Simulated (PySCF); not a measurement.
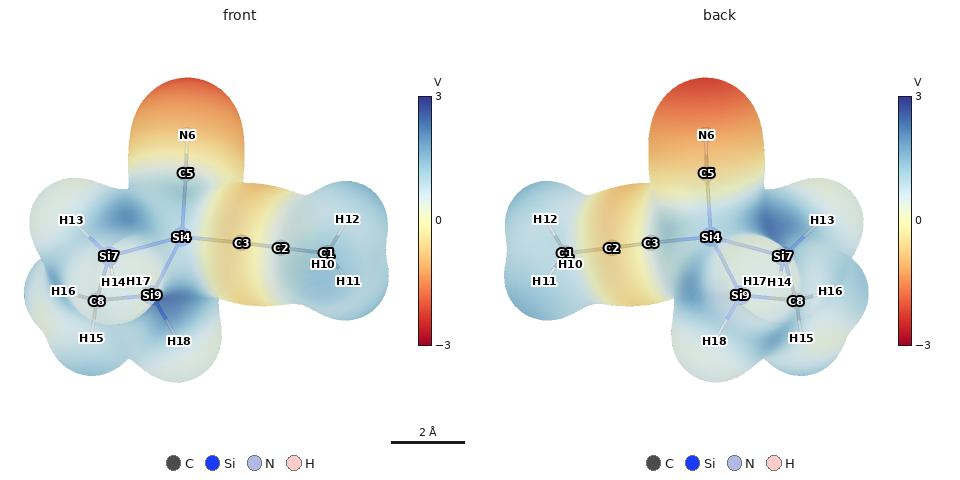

Figure 1: C₅H₉NSi₃ (SMILES CC#C[Si]1(C#N)[SiH2]C[SiH2]1). The electrostatic potential painted on the density surface at 0.004 e/bohr³, seen from the front and from behind; the colour scale runs from red (negative) to blue (positive).

Geometry: GFN2-xTB.

Computed with PBE0/pcSseg-1, SCF density, gas phase, non-relativistic (PySCF).

The calculation's input:

```
{"job": {"kind": "nmr", "xc": "PBE0", "basis": "pcSseg-1"}, "charge": 0, "multiplicity": 1}
C      3.963091    -0.021937    -1.039568
C      2.637308    -0.016348    -0.466119
C      1.534304    -0.013983     0.023294
Si    -0.172353    -0.006026     0.726933
C      0.211109    -0.028157     2.558393
N      0.403509    -0.041157     3.689377
Si    -1.822126    -1.523924     0.012244
C     -2.898736     0.029108    -0.403262
Si    -1.797246     1.554119     0.048205
H      4.069064    -0.860235    -1.728468
H      4.137878     0.907097    -1.582172
H      4.708286    -0.115099    -0.249750
H     -2.477148    -2.414106     0.975643
H     -1.537332    -2.324526    -1.184505
H     -3.201708     0.042723    -1.450235
H     -3.832225     0.031373     0.160097
H     -2.437362     2.434758     1.030326
H     -1.497073     2.372637    -1.132092
```

Command:

```sh
OMP_NUM_THREADS=1 python probes_run.py task.json out
```

### Where is the surface potential most negative and most positive?

The most negative region (about −2.2 V, or −51 kcal/mol for a unit charge) lies over N6, the most positive (about +2.4 V, or +55 kcal/mol for a unit charge) over Si4, Si7 and Si9. N6 is a likely acceptor of a hydrogen bond.

### What dipole moment does the calculation give?

Its dipole moment is 4.66 D.

The PBE0/pcSseg-1 NMR shielding run behind this (18 atoms in its input) needed 56 s on one thread of Arm Neoverse V2, with a peak memory of 1 GiB. The host was shared with other jobs.
